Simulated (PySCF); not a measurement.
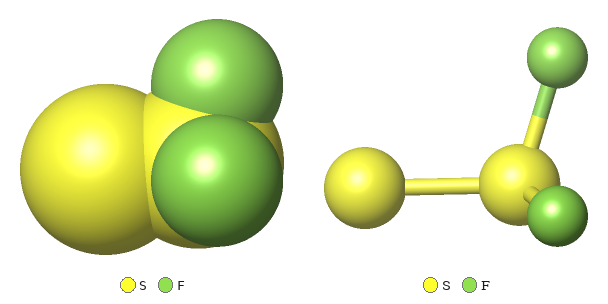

The same structure drawn twice, from different directions.

The geometry was computed by an optimisation with PBE0/def2-TZVP.

Identify the structure.

It has 4 atoms: 2 sulfur and 2 fluorine (S2F2). This geometry has Cs symmetry. Coordination: 1 S trigonal pyramidal.

The calculation behind this (4 atoms in its input) needed 30 s on 4 threads (processor not recorded).
